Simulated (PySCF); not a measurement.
# SeO2 (selenium dioxide): levels of theory compared

Aim: a comparison of 6 runs (HF/STO-3G, CAM-B3LYP/def2-TZVPP, TPSS/def2-TZVPP, wB97M-V/def2-TZVPP, SCS-MP2/def2-TZVPP, CCSD(T)/def2-TZVPP) of SeO2 (selenium dioxide). 

Program for the calculation: PySCF 2.14.0.

1 further run of the same task is left out (set aside as unsound or not needed).

### 1 Starting point

SeO2 has 3 atoms, charge 0, and is taken as a singlet. As SMILES, `O=[Se]=O`. The coordinates come from a PBE0-D4/def2-TZVP relaxation.

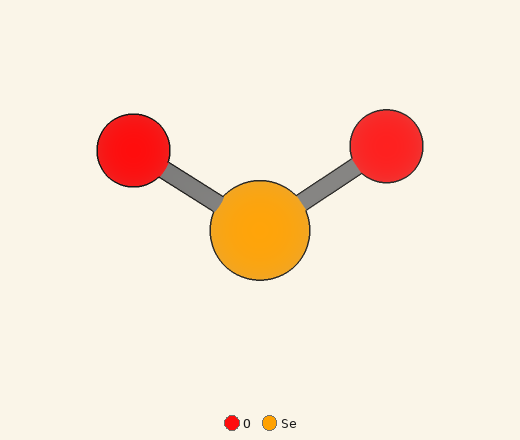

Viewed from a chosen angle; oxygen red, selenium orange.

### 2 A single-point energy at HF/STO-3G (run 1)

run.py

```python
# selenium dioxide
from pyscf import gto

mol = gto.Mole()
mol.atom = [
    ('O', (0.450000, -1.291360, 0.094840)),
    ('Se', (-0.515880, -0.067700, -0.261270)),
    ('O', (0.065880, 1.359070, 0.166440)),
]
mol.verbose = 3
mol.spin = 0
mol.max_memory = 1860
mol.basis = 'sto-3g'
mol.build()

mf = mol.RHF()
mf.conv_tol = 1e-10
mf.kernel()
if not mf.converged:
    mf = mf.newton().run(mf.mo_coeff, mf.mo_occ)

e_final = mf.e_tot
print(f'total energy: {e_final:.8f} hartree')
```

Launch:

```bash
$ OMP_NUM_THREADS=1 python run.py
```

Standard output:

```text
converged SCF energy = -2520.98211063072
total energy: -2520.98211063 hartree
```

Wall time 0.83 s (1 thread of Arm Neoverse V1, shared host); peak memory 0.12 GiB.

### 3 A single-point energy at CAM-B3LYP/def2-TZVPP (run 2)

job.py

```python
from pyscf import gto, dft

mol = gto.M(
    atom='O 0.450000 -1.291360 0.094840; Se -0.515880 -0.067700 -0.261270; O 0.065880 1.359070 0.166440',
    verbose=3,
    max_memory=1860,
    charge=0,
    basis='def2-tzvpp',
)

myscf = dft.RKS(mol)
myscf.xc = 'cam-b3lyp'
myscf.grids.level = 5
myscf.conv_tol = 1e-10
myscf.kernel()
if not myscf.converged:
    myscf = myscf.newton().run(myscf.mo_coeff, myscf.mo_occ)

energy = myscf.e_tot
print('E = %.10f Eh' % energy)
```

Launch:

```bash
$ OMP_NUM_THREADS=1 python job.py
```

Standard output:

```text
converged SCF energy = -2552.07569834073
E = -2552.0756983407 Eh
```

It took 30 s on 1 thread of Arm Neoverse V1, shared host; peak memory 0.58 GiB.

Runs 3 to 5 aren't shown in full; the table further down has their settings and results.

### 4 The energy at CCSD(T)/def2-TZVPP (run 6)

input.py

```python
from pyscf import gto, cc

molecule = gto.M(
    atom='''
O        0.450000      -1.291360       0.094840
Se      -0.515880      -0.067700      -0.261270
O        0.065880       1.359070       0.166440
''',
    basis='def2-tzvpp',
    verbose=4,
    max_memory=1860,
    charge=0,
)

mf = molecule.RHF()
mf.conv_tol = 1e-10
mf.kernel()
if not mf.converged:
    mf = mf.newton().run(mf.mo_coeff, mf.mo_occ)

mycc = cc.CCSD(mf, frozen=11)
mycc.kernel()
e_t = mycc.ccsd_t()
e_tot = mycc.e_tot + e_t
print('E = %.10f Eh' % e_tot)
```

Launch:

```bash
$ OMP_NUM_THREADS=1 python input.py
```

Standard output:

```text
PySCF version 2.14.0

[INPUT] num. atoms = 3
[INPUT] num. electrons = 50
[INPUT] charge = 0
[INPUT] spin (= nelec alpha-beta = 2S) = 0
[INPUT] symmetry False subgroup None
[INPUT] Mole.unit = angstrom
[INPUT] Symbol           X                Y                Z      unit          X                Y                Z       unit  Magmom
[INPUT]  1 O      0.450000000000  -1.291360000000   0.094840000000 AA    0.850376756054  -2.440316728218   0.179221625654 Bohr   0.0
[INPUT]  2 Se    -0.515880000000  -0.067700000000  -0.261270000000 AA   -0.974871913141  -0.127934458633  -0.493728744565 Bohr   0.0
[INPUT]  3 O      0.065880000000   1.359070000000   0.166440000000 AA    0.124495157086   2.568270084113   0.314526016173 Bohr   0.0

nuclear repulsion = 192.664803130681
number of shells = 38
number of NR pGTOs = 195
number of NR cGTOs = 110
basis = def2-tzvpp
ecp = {}

[... 45 lines left out ...]
converged SCF energy = -2549.53006423927
[... 12 lines left out ...]
Init t2, MP2 energy = -2550.30577020598  E_corr(MP2) -0.775705966710438
[... 15 lines left out ...]
CCSD converged
[... 2 lines left out ...]
E = -2550.3214682316 Eh
```

Wall time 1.9 min (1 thread of Arm Neoverse V1, shared host); peak memory 0.82 GiB.

### 5 All runs side by side

```
run                 level  integration grid  nlc grid   energy (Eh)  dipole moment (D) of the reference  HOMO energy (eV)  LUMO energy (eV)  wall time
  1             HF/STO-3G                 –         –  -2520.982111                                1.80             -7.05              3.37     0.83 s
  2  CAM-B3LYP/def2-TZVPP                 5         –  -2552.075698                                2.97            -10.59             -2.97       30 s
  3       TPSS/def2-TZVPP                 5         –  -2551.962929                                2.57             -7.67             -4.79       31 s
  4    wB97M-V/def2-TZVPP                 5         1  -2551.828918                                2.94            -11.47             -1.84       59 s
  5    SCS-MP2/def2-TZVPP                 –         –  -2550.268794                                3.40            -12.98             -0.77      4.2 s
  6    CCSD(T)/def2-TZVPP                 –         –  -2550.321468                                3.40            -12.98             -0.77    1.9 min
```

### 6 Summary of results

| quantity | value |
| --- | --- |
| run 6: total energy | -2550.32147 Eh |
| run 6: dipole moment (Hartree–Fock density) | 3.40 D |
| run 6: HOMO energy (Hartree–Fock orbitals) | -12.98 eV |
| run 6: LUMO energy (Hartree–Fock orbitals) | -0.77 eV |
| run 6: HOMO–LUMO gap (Hartree–Fock orbitals) | 12.21 eV |
| run 6: correlation energy (11 core orbitals frozen) | -791.4 mEh |
| run 6: (T) correction | -40.62 mEh |
| run 6: T1 diagnostic | 0.022 |

**Reading.** Over runs 1, 2, 3, 4 the dipole moment (its size) runs from 1.80 D (HF/STO-3G) to 2.97 D (CAM-B3LYP/def2-TZVPP). The two ends differ in method and basis. Over runs 1, 2, 3, 4 the HOMO–LUMO gap runs from 2.88 eV (TPSS/def2-TZVPP) to 10.43 eV (HF/STO-3G). Totals of different functionals can't be ranked against each other. In run 1 the basis is minimal, so the values are rough. All runs together took 4 min, the longest 1.9 min.
